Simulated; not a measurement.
## Single-point calculation of LaCo₂B₂

The run: single-point calculation of LaCo₂B₂ (5 atoms in the cell). Method and program: DFT, PBE, plane waves, PAW, spin-polarised.

The structure was built on a prototype by a generator; it need not be a known phase. Figures and captions count atoms from 1; the log counts them from 0 in places.

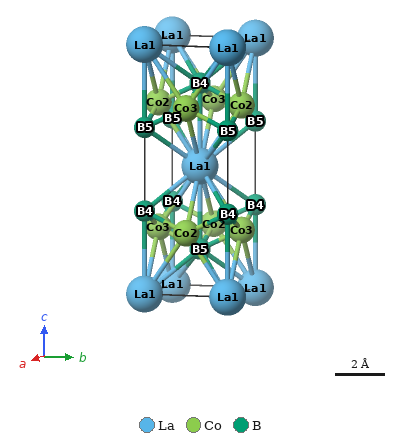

Figure 1. The input geometry (ball-and-stick view of the cell 2 times as large as that of the calculation, set on its symmetry axes, seen slightly off an axis; atoms are numbered from 1 in the order of the input). An atom can appear more than once, as a periodic image.

### The input
```yaml
crystal:
  lattice:
    - [-1.800321150292, 1.800321150292, 5.162625229574]
    - [1.800321150292, -1.800321150292, 5.162625229574]
    - [1.800321150292, 1.800321150292, -5.162625229574]
  atoms:
    - { symbol: La, position: [6.972158275888e-23, 6.972158275918e-23, 2.296333757759e-34] }
    - { symbol: Co, position: [0.75, 0.25, 0.5], spin: 1.5 }
    - { symbol: Co, position: [0.25, 0.75, 0.5], spin: -1.5 }
    - { symbol: B, position: [0.3324131592605, 0.3324131592605, 3.568503630877e-33] }
    - { symbol: B, position: [0.6675868407395, 0.6675868407395, 6.302124936674e-33] }
basis:
  ecutwfc: 420
  ecutrho_ratio: 4
kpoints:
  mp_grid: { grid: [8, 8, 8] }
hamiltonian:
  xc: pbe
scf:
  occupations: { method: gaussian, width: 0.05 }
  initial_density: { chi_scale: 0.3 }
output:
  forces: true
  stress: true
magnetization:
  spin_polarized: true
```

Launch command:
```bash
dft run input.yaml --threads 8 --pin off --max-ram 12288MiB --backend cpu --events-out ev --progress --plain --runs-dir out
```

### The program's output
```
basis.fft_grid_basis auto: the FFT boxes are laid along the combinations [[1, 0, 1], [0, 1, 1], [0, 0, 1]] of the cell's own vectors, 3.601, 3.601 and 5.756 Å long. The dense box has 25×25×40 points. Along the cell's own vectors, as sized, it would have 40×40×40, 2.56 times as many. Of the 8 symmetry operations that the crystal satisfies within crystal.symmetry.tolerance (time reversal apart; of a slab, those that keep its plane) the dense box along the cell's own vectors carries 8, and the one as laid loses 6 of those. basis.fft_grid_basis: typed keeps the cell's own vectors: state it where this run's energies or levels are differenced outside the engine with another run's, or held beside a run that keeps those vectors.
Engine: dft, x86_64-unknown-linux-gnu
Pseudopotentials: kind: paw
Pseudopotential: La, paw, valence charge 11, recommended cutoff 420 eV (normal), La.paw
Pseudopotential: Co, paw, valence charge 17, recommended cutoff 420 eV (normal), Co.paw
Pseudopotential: B, paw, valence charge 3, recommended cutoff 420 eV (normal), B.paw
Functional definition: PBE
  parameter kappa = 0.804
  parameter beta = 0.06672455060314922
  exchange = pbe_x(kappa = kappa, mu = beta*pi^2/3)
  correlation = pbe_c(beta = beta)
Crystal: 5 atoms, lattice volume = 66.931 Å³
Basis set: ecut = 420 eV, 1309 PW (Γ), FFT grids on a1+a3, a2+a3, a3, exchange–correlation on 50×50×80 points (8 copies of the dense FFT grid, shifted against one another)
Bands: 33, of which v1, the nominal top of the filled ones, is band 26 counted from 1 (25 counted from 0)
Symmetry: 8 space group operations
Space group: I-4m2 (ITA 119), of the structure as read, at distance tolerance 4.1e-5 Å
Magnetic group: BNS 139.538 (UNI 1198), of the structure as read, at distance tolerance 4.1e-5 Å
k-points: 59 of 512 (time reversal used)
Non-local potential: La, projectors of the file, l = 0: 3, l = 1: 2, l = 2: 2, l = 3: 3
Non-local potential: Co, projectors of the file, l = 0: 3, l = 1: 2, l = 2: 3, l = 3: 1
Non-local potential: B, projectors of the file, l = 0: 2, l = 1: 2, l = 2: 1
PAW form: soft (Blöchl's): semilocal exchange-correlation on the pseudo side does not see the compensation charge
PAW one-centre angular grid: La, 590 points (default); XC on 64 Gauss nodes
PAW one-centre angular grid: Co, 590 points (default); XC on 64 Gauss nodes
PAW one-centre angular grid: B, 110 points (default); XC on 64 Gauss nodes
Initial density: superposition of atomic densities (chi_scale 0.3, normalization cell, long waves kept (reshape's long-wave potential 0.01 eV rms))
Starting moments: Σ|m| = 3 μB on 2 of 5 sites
Starting magnetic order: antiferromagnet; an inversion exchanges its spin sublattices: spin-degenerate at every k-point
Initial wavefunctions: pseudopotential atomic-orbital guess
Functional: x = pbe(κ = 0.804, μ = 0.2195149727645171), c = pbe(β = 0.06672455060314922)
SCF iter   1: F=—  HF=-16808.622409 eV  |F-HF|=—  |Δ(HF+E_count)|=         —  Δρ=4.72e-1 (↑4.72e-1 ↓4.72e-1)  dr2=6.71e2  dr2_m=2.83e0  M=-0.000 μB ∫|m|=1.582 μB  β_m=0.30  ethr=3.10e-3  ⟨swp⟩=5.1  Hψ=14628  notcnv=0  defer=2
Mixer restart at iter 1: flushing history
preconditioner: auto → Kerker (q_TF=auto, 2.607 Å⁻¹)  [metal: Δε(μ)=0.003 eV  Ē_g=7.028 eV  σ=0.050 eV  W_gap=0.03  n_scr=24 (ndim 8)  ℏωp=26.1 eV  f_vac=0.000  D(μ)=22.44/eV (n_scr^D=528)]
spin=Collinear: Kerker preconditioning applied to the charge; magnetization (m = ρ↑ − ρ↓) channel mixes plain (no charge-response kernel on spin).
SCF iter   2: F=—  HF=-16803.772671 eV  |F-HF|=—  |Δ(HF+E_count)|=    4.85e0  Δρ=1.23e-1 (↑1.23e-1 ↓1.23e-1)  dr2=1.63e1  dr2_m=3.23e-2  M=-0.001 μB ∫|m|=2.330 μB  β_m=0.27  ethr=3.10e-3  ⟨swp⟩=8.6  Hψ=19358  notcnv=0  defer=133
SCF iter   3: F=—  HF=-16807.443629 eV  |F-HF|=—  |Δ(HF+E_count)|=    3.67e0  Δρ=5.91e-2 (↑5.91e-2 ↓5.91e-2)  dr2=4.08e0  dr2_m=4.48e-1  M=-0.001 μB ∫|m|=1.754 μB  β_m=0.59  ethr=3.10e-3  ⟨swp⟩=4.9  Hψ=10344  notcnv=0  defer=230
SCF iter   4: F=—  HF=-16813.279654 eV  |F-HF|=—  |Δ(HF+E_count)|=    5.84e0  Δρ=7.13e-2 (↑7.13e-2 ↓7.12e-2)  dr2=5.60e0  dr2_m=9.97e-1  M=-0.000 μB ∫|m|=0.716 μB  β_m=0.80  ethr=3.10e-3  ⟨swp⟩=5.0  Hψ=9590  notcnv=0  defer=289
SCF iter   5: F=—  HF=-16816.699224 eV  |F-HF|=—  |Δ(HF+E_count)|=    3.42e0  Δρ=2.11e-2 (↑2.10e-2 ↓2.11e-2)  dr2=1.27e0  dr2_m=1.18e-1  M=0.000 μB ∫|m|=0.215 μB  β_m=0.87  ethr=3.10e-3  ⟨swp⟩=3.7  Hψ=8511  notcnv=0  defer=290
SCF iter   6: F=—  HF=-16816.762778 eV  |F-HF|=—  |Δ(HF+E_count)|=   6.36e-2  Δρ=1.52e-2 (↑1.52e-2 ↓1.51e-2)  dr2=8.74e-1  dr2_m=2.53e-2  M=0.000 μB ∫|m|=0.099 μB  β_m=0.94  ethr=2.49e-3  ⟨swp⟩=2.2  Hψ=5414  notcnv=0  defer=298
SCF iter   7: F=—  HF=-16816.748435 eV  |F-HF|=—  |Δ(HF+E_count)|=   1.43e-2  Δρ=7.87e-3 (↑7.83e-3 ↓7.87e-3)  dr2=2.57e-1  dr2_m=1.12e-4  M=0.000 μB ∫|m|=0.007 μB  β_m=0.97  ethr=1.71e-3  ⟨swp⟩=4.7  Hψ=6643  notcnv=0  defer=298
SCF iter   8: F=—  HF=-16816.658389 eV  |F-HF|=—  |Δ(HF+E_count)|=   9.00e-2  Δρ=8.30e-3 (↑8.30e-3 ↓7.52e-3)  dr2=2.03e-1  dr2_m=1.34e-3  M=0.000 μB ∫|m|=0.025 μB  β_m=0.72  ethr=5.04e-4  ⟨swp⟩=4.6  Hψ=8133  notcnv=0  defer=300
SCF iter   9: F=—  HF=-16816.653567 eV  |F-HF|=—  |Δ(HF+E_count)|=   4.82e-3  Δρ=6.04e-3 (↑5.54e-3 ↓6.04e-3)  dr2=1.18e-1  dr2_m=8.09e-4  M=-0.000 μB ∫|m|=0.019 μB  β_m=0.54  ethr=3.98e-4  ⟨swp⟩=3.2  Hψ=5233  notcnv=0  defer=296
SCF iter  10: F=—  HF=-16816.646961 eV  |F-HF|=—  |Δ(HF+E_count)|=   6.61e-3  Δρ=1.91e-3 (↑1.44e-3 ↓1.91e-3)  dr2=4.49e-3  dr2_m=5.13e-4  M=-0.000 μB ∫|m|=0.021 μB  β_m=0.54  ethr=2.32e-4  ⟨swp⟩=6.2  Hψ=8450  notcnv=0  defer=310
SCF iter  11: F=—  HF=-16816.647926 eV  |F-HF|=—  |Δ(HF+E_count)|=   9.66e-4  Δρ=4.53e-4 (↑3.44e-4 ↓4.53e-4)  dr2=2.30e-4  dr2_m=3.47e-5  M=-0.000 μB ∫|m|=0.007 μB  β_m=0.77  ethr=8.80e-6  ⟨swp⟩=2.7  Hψ=6854  notcnv=0  defer=294
SCF iter  12: F=—  HF=-16816.647953 eV  |F-HF|=—  |Δ(HF+E_count)|=   2.65e-5  Δρ=1.20e-4 (↑1.20e-4 ↓1.20e-4)  dr2=3.57e-5  dr2_m=2.89e-8  M=-0.000 μB ∫|m|=0.000 μB  β_m=0.84  ethr=4.51e-7  ⟨swp⟩=2.1  Hψ=6371  notcnv=0  defer=288
SCF iter  13: F=—  HF=-16816.647954 eV  |F-HF|=—  |Δ(HF+E_count)|=   1.03e-6  Δρ=4.59e-5 (↑3.95e-5 ↓4.59e-5)  dr2=3.77e-6  dr2_m=1.40e-8  M=-0.000 μB ∫|m|=0.000 μB  β_m=0.92  ethr=7.00e-8  ⟨swp⟩=2.0  Hψ=5779  notcnv=0  defer=288
SCF iter  14: F=—  HF=-16816.647954 eV  |F-HF|=—  |Δ(HF+E_count)|=   2.98e-8  Δρ=3.63e-5 (↑3.63e-5 ↓3.28e-5)  dr2=2.45e-6  dr2_m=1.93e-9  M=-0.000 μB ∫|m|=0.000 μB  β_m=0.96  ethr=7.38e-9  ⟨swp⟩=2.7  Hψ=6460  notcnv=0  defer=286
SCF iter  15: F=—  HF=-16816.647954 eV  |F-HF|=—  |Δ(HF+E_count)|=   2.06e-7  Δρ=2.65e-5 (↑2.65e-5 ↓2.50e-5)  dr2=1.32e-6  dr2_m=6.51e-10  M=-0.000 μB ∫|m|=0.000 μB  β_m=0.82  ethr=4.80e-9  ⟨swp⟩=1.9  Hψ=4223  notcnv=0  defer=286
SCF iter  16: F=—  HF=-16816.647954 eV  |F-HF|=—  |Δ(HF+E_count)|=   1.17e-7  Δρ=1.31e-5 (↑1.09e-5 ↓1.31e-5)  dr2=2.58e-7  dr2_m=9.90e-10  M=-0.000 μB ∫|m|=0.000 μB  β_m=0.74  ethr=2.60e-9  ⟨swp⟩=2.3  Hψ=5634  notcnv=0  defer=286
SCF iter  17: F=—  HF=-16816.647954 eV  |F-HF|=—  |Δ(HF+E_count)|=   2.80e-8  Δρ=5.96e-6 (↑4.79e-6 ↓5.96e-6)  dr2=5.26e-8  dr2_m=2.36e-10  M=-0.000 μB ∫|m|=0.000 μB  β_m=0.87  ethr=5.06e-10  ⟨swp⟩=2.0  Hψ=5538  notcnv=0  defer=286
SCF iter  18: F=—  HF=-16816.647954 eV  |F-HF|=—  |Δ(HF+E_count)|=   5.35e-9  Δρ=1.15e-6 (↑7.96e-7 ↓1.15e-6)  dr2=2.21e-9  dr2_m=2.23e-11  M=-0.000 μB ∫|m|=0.000 μB  β_m=0.93  ethr=1.03e-10  ⟨swp⟩=2.0  Hψ=5870  notcnv=0  defer=286
SCF iter  19: F=-16816.647954 eV  HF=-16816.647954 eV  |F-HF|=2.22e-10  |Δ(HF+E_count)|=  3.02e-10  Δρ=3.63e-7 (↑2.76e-7 ↓3.63e-7)  dr2=2.48e-10  dr2_m=1.34e-12  M=-0.000 μB ∫|m|=0.000 μB  ethr=4.34e-12  ⟨swp⟩=10.2  Hψ=19910  notcnv=0
SCF 1 converged in 19 iterations: F = -16816.647954 eV  dr2 = 2.48e-10
  greatest PAW one-centre occupation: 1.000 electrons in one spin orbital (limit 2), on the Co atom at site 1 (counted from 0), in its partial waves of l = 0
```

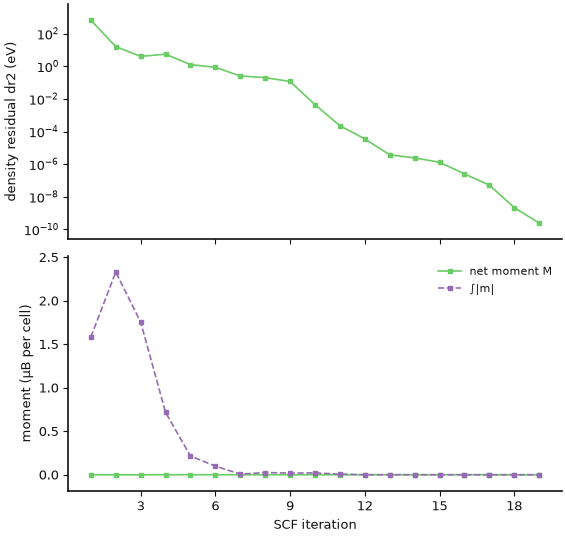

Figure 2. Convergence of the self-consistent field: density residual dr2 and magnetic moment against the SCF iteration. The residual falls almost steadily, with no more than small rises. The net moment stays at 0.0 μB per cell, and ∫|m| falls to zero.

```
WARN: the starting moments were not kept: the SCF closed with an absolute magnetisation of 2.4e-6 μB, where they sum to 3 μB in size (2 sites). That is at most 0.1 of that sum. Measured as dr2_m measures the in/out step, that magnetisation stands 4.3e-12 eV from none, at or under the dr2_threshold of 1.0e-7 eV: it is no larger than a step whose dr2_m would equal this threshold. The system may hold no moment; this SCF shows only that its start led to no more than that. To try another start: raise the starting moments (crystal.atoms[].spin, magnetization.per_species, magnetization.initial_magnetization, or on a non-collinear deck that types none of these the spinor_matrix: blocks that start its atoms; where the total moment is fixed, keep their sum and leave initial_magnetization as it is; typed ones take the place of any that the run laid by itself, positive ones on a crystal's lanthanoids without a Hubbard term where scf.initial_density.shell_occupations: [] is typed) or, if the notice of its spin-set hold's release reads "site moments contracting" or "site moments show no strong build", lengthen the hold (scf.mixing.spin_hold: { on: { confirm: 4 } }). Each may lead to a state that holds a moment. A second SCF, from the converged charge density, with the starting moments and any scf.initial_density.shell_occupations laid on it anew, would have followed, and was not run: the deck does not ask for one (magnetization.retry_lost_moments is false, the default). To let it run, set magnetization.retry_lost_moments: true and run the deck again, where that key's refused combinations let it; where memory then withholds it, that run's warning says so.
SCF converged after 19 iterations
Magnetization: -0.0000 μB (25.5000 up, 25.5000 down)
Absolute magnetization: 0.0000 μB (∫|ρ↑−ρ↓|, with the PAW one-centre terms)
Spin contamination: 0.0000 ħ² per cell (⟨S²⟩ above its minimum at these occupations)
Per-site moments (μB) at R_I (Å): [(-1.5828207463332714e-8, 1.2698378152036456), (7.052886592966496e-7, 0.8214085051480511), (-9.42280066210435e-7, 0.8214085051480511), (3.719151207087989e-8, 0.8214085051480511), (3.719151210433752e-8, 0.8214085051480511)]
Free energy (F): -16816.647954 eV
Harris-Foulkes:  -16816.647954 eV  (|F-HF|=2.22e-10)
Internal energy: -16816.645952 eV  (E = F + TS)
E sigma→0 (E₀):  -16816.646953 eV
Entropy (-TS):   -0.002002 eV (-0.400 meV/atom)
Fermi energy:    14.098766 eV
--- Per-component energies (eV) ---
  E_band       = -602.515547
  E_kinetic    = 1200.874362
  E_local      = -8907.173408  (includes V_loc(G=0)·N_el)
  E_nonlocal   = 1021.509558
  E_hartree    = 3881.539595
  E_xc         = -524.082259
  E_vxc        = -637.629050  (∫ρ·V_xc dr)
  E_paw        = -8601.561482  (= ΣΔE_a)
  E_vpaw       = -1043.176592  (= ΣTr[D̂ρ^β])
  E_aug_tail   = 0.000191  (compensation charges beyond the density's cutoff)
  E_ewald      = -4887.752509
  E_smearing   = -0.002002  (= −TS)
  E_closure    = 0.000000  (closes the sum)
  Σ components = -16816.647954   (vs F -16816.647954, Δ=0.00e0)
--- Forces (eV/Å), atoms counted from 1 ---
  atom   1  La    -0.00000000    -0.00000000    -0.00000000
  atom   2  Co     0.00000000     0.00000000     0.00000000
  atom   3  Co    -0.00000000    -0.00000000    -0.00000000
  atom   4  B      0.00000000     0.00000000     0.00001866
  atom   5  B     -0.00000000     0.00000000    -0.00001866
  max |Σ_I F_I| component: 3.39e-21 eV/Å
--- Stress (GPa, compression-positive) ---
       -0.990229       0.000000       0.000000
        0.000000      -0.990229       0.000000
        0.000000       0.000000      -0.975182
  P = ⅓ Tr σ = -0.9852 GPa (-9.852 kbar)
--- Band table (eV; the first three rows and the last of 118) ---
  k-point 0 ↑: bands = ["-80.8687", "-80.8401", "-44.3060", "-44.3060", "-44.1772", "-44.1772", "-43.9598", "-43.9309", "-18.1709", "-2.0115", "-1.4661", "-1.4661", "4.1561", "7.4835", "9.7785", "10.8743", "10.8743", "10.9191", "11.6998", "12.0359", "12.0359", "12.9671", "13.5021", "13.6058", "13.7980", "13.8102", "13.8102", "14.3126", "16.4205", "16.4205", "16.4581", "16.6612", "16.7860"]
  k-point 1 ↑: bands = ["-80.8666", "-80.8422", "-44.3086", "-44.2853", "-44.1987", "-44.1752", "-43.9577", "-43.9330", "-18.1395", "-1.9612", "-1.6595", "-1.6143", "4.5487", "7.4963", "10.1400", "10.5663", "11.0329", "11.1851", "11.2315", "11.3531", "12.5482", "12.8822", "13.2802", "13.3715", "13.6925", "13.7992", "14.2551", "14.6888", "16.1059", "16.4987", "16.5993", "16.7121", "16.7829"]
  k-point 2 ↑: bands = ["-80.8615", "-80.8473", "-44.3146", "-44.2504", "-44.2351", "-44.1705", "-43.9526", "-43.9382", "-18.0637", "-2.0353", "-1.9505", "-1.8429", "5.5616", "7.5625", "9.7262", "10.0101", "11.1012", "11.2495", "11.4130", "11.4507", "12.5477", "12.6231", "12.9145", "13.2524", "13.3435", "13.7631", "14.8364", "15.2561", "15.6830", "16.6002", "16.6132", "16.7181", "16.7199"]
  k-point 58 ↓: bands = ["-80.8687", "-80.8401", "-44.3060", "-44.3060", "-44.1772", "-44.1772", "-43.9598", "-43.9309", "-18.1679", "-2.1783", "-1.4635", "-1.4635", "5.0521", "7.0243", "9.5344", "10.5922", "10.5922", "10.9218", "11.2682", "12.1567", "12.1567", "12.2447", "13.5069", "14.3126", "14.3642", "14.3642", "14.6827", "15.0582", "15.9673", "16.1739", "16.5531", "16.5531", "16.8095"]
```

### Summary

```tsv
quantity	value
outcome	converged
space group (tolerance 0.01 Å)	I4/mmm (139)
electrons treated	51
free energy	−16816.6480 eV
Fermi energy	14.099 eV
net moment of the cell	0.00 μB
integrated absolute moment	0.00 μB
pressure	−0.99 GPa
largest force (length of the vector)	under 0.001 eV/Å
hardware	8 threads of Intel Xeon @ 2.50GHz (Skylake/Cascade Lake), 189 GiB of memory available, shared host
wall time	32 s (CPU time 3.7 min)
peak memory	0.7 GiB
```

### Remarks

Settings chosen away from the usual ones: scf.initial_density.chi_scale = 0.3. The program warns: some starting moments were not kept.
